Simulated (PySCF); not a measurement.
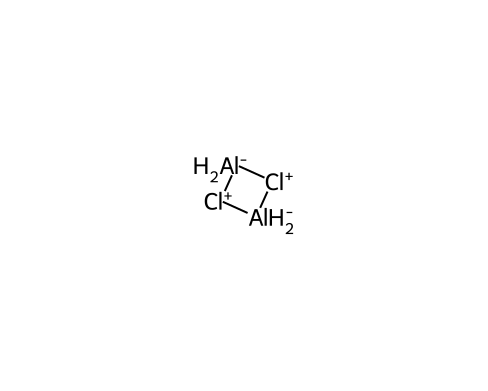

The picture comes from a calculation with PySCF.

2D structure.

**Write the SMILES.**

[AlH2-]1[Cl+][AlH2-][Cl+]1

**What is the molecular formula?**

Al2Cl2H4.

The PBE0-D3(BJ)/def2-SVP geometry optimisation behind this (8 atoms in its input) needed 29 s of wall time on one thread of Arm Neoverse V1, with a peak memory of 0.38 GiB. The host was shared with other jobs, which can slow a run.
